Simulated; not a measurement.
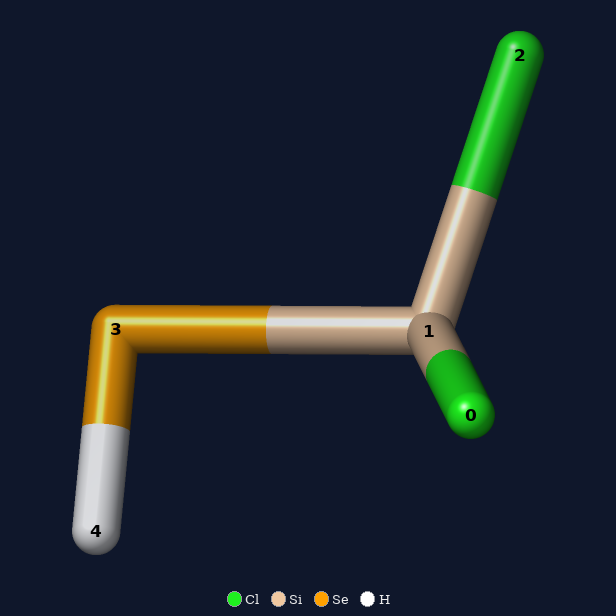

The picture shows the input geometry. Atoms are numbered from 0, in the order of the input.

Input:

```yaml
crystal:
  periodic: [false, false, false]
  atoms:
    - {symbol: Cl, position_ang: [0.894523, 0.032412, 1.914098]}
    - {symbol: Si, position_ang: [-0.006219, -0.719525, 0.224647]}
    - {symbol: Cl, position_ang: [1.355261, -1.834349, -0.829606]}
    - {symbol: Se, position_ang: [-0.687490, 0.914764, -1.201975]}
    - {symbol: H, position_ang: [-1.506175, 1.532998, -0.148564]}
basis:
  gaussian: {orbitals: def2-SVP}
magnetization: {spin_polarized: true, initial_magnetization: 1}
hamiltonian: {xc: {name: r2SCAN}, dispersion: d3bjatm}
md: {timestep: 2 fs, n_steps: 20, ensemble: nvt_langevin, temperature: 500, initial_velocities: maxwell_boltzmann, friction: 0.01, seed: 545}
```

Command:

```sh
dft run in.yaml --threads 4 --pin off --events-out ev --progress --plain --max-ram 10444MiB
```

Result (its end):

```
mean field -98270.46081204 eV, -3611.3728247319 hartree, gradient 1.9e-5 eV, S^2 0.753661; 1 other end points of the search recorded, 0 dependent functions left out
the calculation of the forces begins
reference -98270.46082019 eV, -3611.3728250312 hartree; 42, 41 occupied and 49, 50 virtual orbitals, 990 factors
md step    20: t =    40.00 fs  T =   319.9 K  F+E_penalty+E_count = -98270.51445384 eV  E_kin = 0.206772 eV  (32 SCF iters, 3 dispersion substeps)
Total energy: -98270.51446198 eV, -3611.3747963308 hartree
Atom 0 at     0.938406     0.079035     2.010527 Å, force    -0.293988    -0.153576    -0.412207 eV/Å
Atom 1 at     0.070761    -0.764971     0.267244 Å, force    -1.047013     1.169334     1.495779 eV/Å
Atom 2 at     1.501126    -1.762225    -0.678806 Å, force     1.251876    -0.949082    -0.989995 eV/Å
Atom 3 at    -0.684030     0.825285    -1.193652 Å, force    -0.119055     0.256561     0.014646 eV/Å
Atom 4 at    -1.457196     1.614479    -0.196216 Å, force     0.208180    -0.323238    -0.108223 eV/Å
Dipole moment:    -0.242727     0.042874    -0.060855 e Å
```

Self-consistency was reached.

Time and hardware: the run behind this (5 atoms in its input) took 89 s of wall time on 4 threads of Arm Neoverse V1. The host was shared with other jobs. The program was a development build.
